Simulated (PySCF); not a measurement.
# Run report: COS, geometry relaxation

COS, computed with PBE0-D3(BJ)/def2-SVP geometry optimisation, gas phase (PySCF 2.14.0).

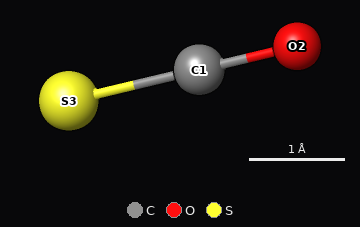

The starting structure (ball-and-stick view, seen at a tilt; atoms are numbered from 1 in the order of the input).

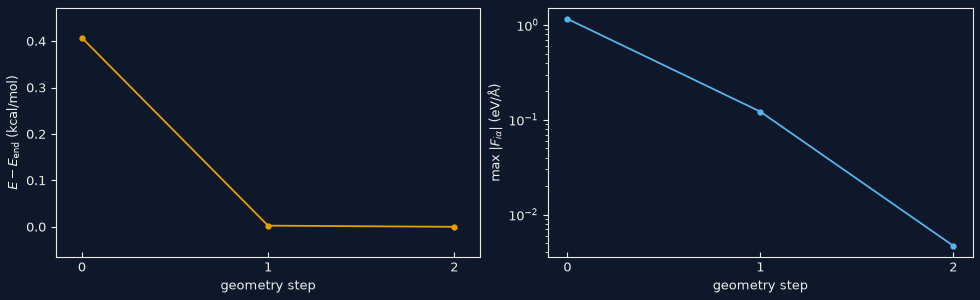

Progress of the relaxation, step by step (steps are counted from 0).

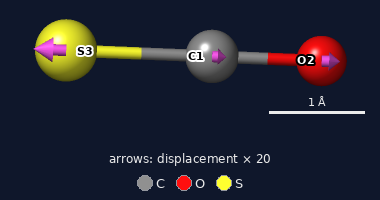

The starting structure with the displacements as pink arrows, magnified 20 times (ball-and-stick view, seen at a tilt). The two geometries are laid on each other by the best rigid fit. Over 2 geometry steps the energy falls by 0.41 kcal/mol. The largest force component goes from 1.2 to 0.0047 eV/Å. The largest move after the best rigid fit is that of S3, 0.017 Å. By element the largest moves are S 0.017 Å, O 0.010 Å, C 0.008 Å. Distances before and after: C1–S3 1.539 → 1.563 Å. (Atoms are counted from 1 in the order of the input.)

These pictures come from the run below.

## Input file
```
{"job": {"xc": "PBE0", "basis": "def2-SVP", "d3": "d3bj", "grid": 1, "kind": "geom"}, "charge": 0, "multiplicity": 1}
C      0.467704     1.170016    -0.196029
O     -0.508753     1.752922    -0.392069
S      1.769620     0.392839     0.065351
```

The first line tells a small driver script what to run in PySCF; the rest is the geometry in Å.

Launch command:
```bash
OMP_NUM_THREADS=1 python <driver script> task.json out
```

## What the program printed
```
step   0  E = -511.06716850  max force = 0.022625
step   1  E = -511.06781329  max force = 0.002377
step   2  E = -511.06781742  max force = 0.000092
optimisation converged
```

## Trajectory as extended XYZ (Å, eV, eV/Å), 3 frames, from step=0 to step=2
```
3
Properties=species:S:1:pos:R:3:forces:R:3 step=0 energy=-13906.84600
C     0.4677    1.1700   -0.1960   -0.8056   0.4812  -0.1618
O    -0.5088    1.7529   -0.3921   -0.3579   0.2175  -0.0690
S     1.7696    0.3928    0.0654    1.1634  -0.6987   0.2308
3
Properties=species:S:1:pos:R:3:forces:R:3 step=1 energy=-13906.86355
C     0.4616    1.1735   -0.1970   -0.1222   0.0787  -0.0204
O    -0.5156    1.7623   -0.3893    0.0579  -0.0345   0.0114
S     1.7812    0.3795    0.0636    0.0644  -0.0441   0.0090
3
Properties=species:S:1:pos:R:3:forces:R:3 step=2 energy=-13906.86366
C     0.4611    1.1744   -0.1966    0.0007   0.0020   0.0015
O    -0.5143    1.7657   -0.3863   -0.0022   0.0028   0.0004
S     1.7801    0.3752    0.0602    0.0016  -0.0047  -0.0019
```

## Key numbers

```csv
quantity,value
outcome,converged
total energy,−511.067817 hartree
dipole moment,0.54 D
point group,Cinfv
hardware,"1 CPU thread, shared host"
wall time,2 s
peak memory,0.41 GiB
```

Hardware: one thread of Intel Xeon Platinum 8375C. The machine was shared with other jobs.
